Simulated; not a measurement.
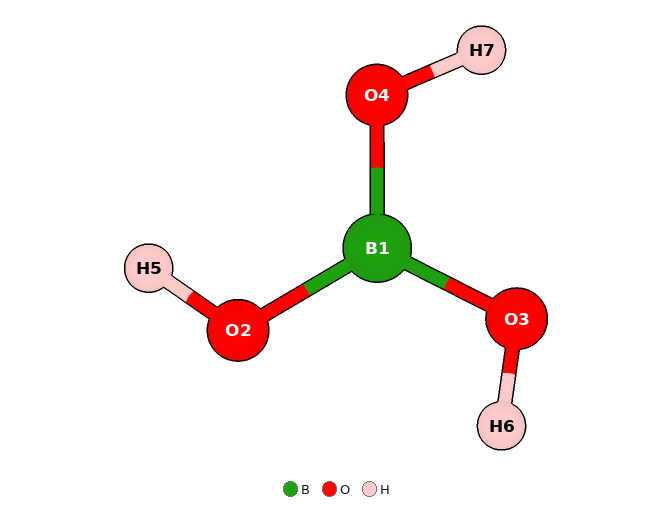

Harmonic vibrations computed with RKS PBE0-D4/def2-TZVP at a stationary point of the same level.

Q: Minimum or transition state?

A: A minimum: no imaginary frequency, and the lowest mode lies at 428 cm⁻¹.

Q: List the wavenumbers.

A: 15 modes: 428, 428, 442, 534, 535, 679, 886, 1019, 1019, 1019, 1480, 1480, 3903, 3903, 3904 cm⁻¹.

The PBE0-D4/def2-TZVP vibrational analysis behind this (7 atoms in its input) needed 19 s of wall time on 8 threads of Arm Neoverse V2. The host was shared, and the program was a development build.
